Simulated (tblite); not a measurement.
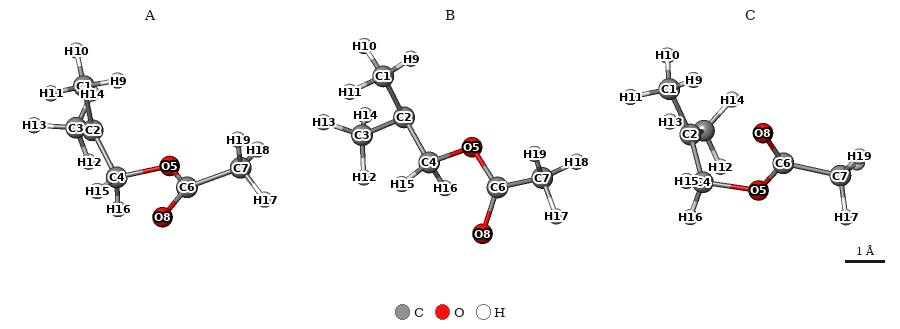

3 geometries from one relaxation of C$_{6}$H$_{11}$O$_{2}$ (multiplicity 2), in shuffled order. The picture is a ball-and-stick view, seen from a free direction.

Theory: tblite, GFN2-xTB geometry optimisation, gas phase. 

> Order the frames from highest to lowest energy.

B, A, C. They are steps 0, 101, 199, at +23.6 kcal/mol, +1.23 kcal/mol relative to the last. The atom that moves furthest after the best rigid fit is O8 (2.82 Å). Largest moves by element: O 2.82 Å, H 1.93 Å, C 1.09 Å. Near-neighbour distances that change, for instance: O5–C6 1.407 → 1.330 Å, C6–O8 1.265 → 1.203 Å, C1–H10 1.142 → 1.087 Å, C6–C7 1.474 → 1.509 Å. Bond angles that change, for instance: O5–C6–C7 122.1° → 110.6°, C1–C2–C3 109.1° → 120.6°, C3–C2–C4 110.8° → 119.6°. Among other motions, groups turn about C6–C7 by about 125°, C4–O5 by about 100°. Over 199 geometry steps the energy falls by 23.6 kcal/mol.

Run time: the GFN2-xTB geometry optimisation behind this (19 atoms in its input) needed 1.3 s on one thread of Arm Neoverse V1, with a peak memory of 0.18 GiB. The host was shared with other jobs, which can slow a run.
